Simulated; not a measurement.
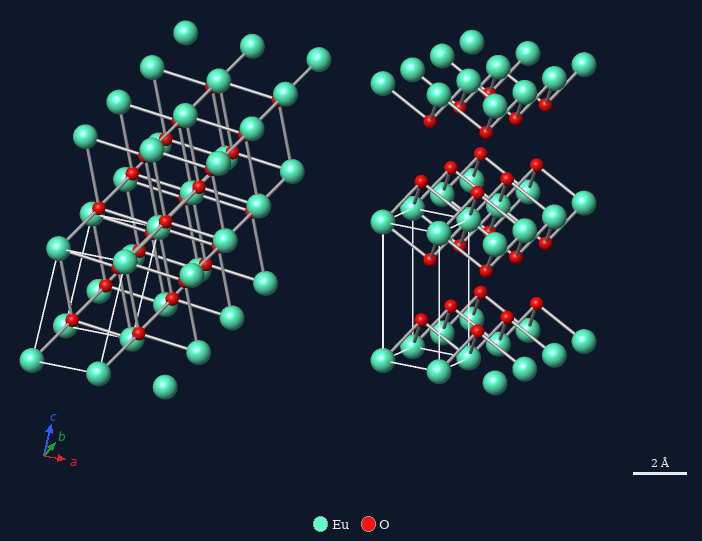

Two geometries of solid EuO2 (built on the CdI2 type), drawn at one scale. One is the start of a relaxation, the other its converged end. Style: ball-and-stick. Shown: the cell of the calculation, repeated 2 × 3 × 2 with one cell outlined, slightly off an axis.

Level of theory: DFT PBE+U, scalar-relativistic, plane waves, PAW. (plane-wave cutoff 420 eV; k-point mesh 10 × 10 × 6; occupations gaussian; smearing width 0.05 eV; U Eu 6.0 eV; collinear spin; cell relaxed at fixed volume; force threshold 0.04 eV/Å; at most 40 steps)

Which geometry has the lower energy?

Answer. The left one is the relaxed one. The largest moves relative to the cell, 0.57 Å, are those of O atoms. Eu stays in place. The drawn cell changes at constant volume: a 3.324 → 3.949 Å (+18.8 %), b 3.324 → 3.938 Å (+18.5 %), c 5.362 → 4.393 Å (−18.1 %), α 90.0° → 64.6°. Near-neighbour distances that change, for instance: Eu–O 4.446 → 2.927 Å, Eu–Eu 3.324 → 3.949 Å, Eu–O 2.347 → 2.452 Å, Eu–O 2.347 → 2.423 Å. New bonds form, among them: Eu–O (4.45 → 2.93 Å). Among the angles between lasting bonds that change: Eu–O–Eu 90.2° → 107.7°, O–Eu–O 89.8° → 72.3°, O–Eu–O 90.2° → 107.7°. The space group (tolerance 0.01 Å) goes from P-3m1 (No. 164) to C2/m (No. 12). Over 17 accepted moves (21 points after the start) the energy falls by 488 meV per atom. The largest force component goes from 2.2 to 0.019 eV/Å. Pressure: 1.74 GPa at the start and −11.75 GPa at the end. The line search rejected the trial step at point 10 of the run. At 3 points the geometry stayed and the basis and grid were re-selected for the new cell (energy shift of 46.6 meV per atom at most each time).

Time and hardware: the PBE+U fixed-volume relaxation behind this (3 atoms in its input) took 10 min on 2 threads of Arm Neoverse V2, with a peak memory of 0.76 GiB. Launch command: `dft run input.yaml --threads 2 --pin off --max-ram 2662MiB --backend cpu --events-out ev --progress --plain --runs-dir out`. The host was shared, so the time is rough. The program was a development build.
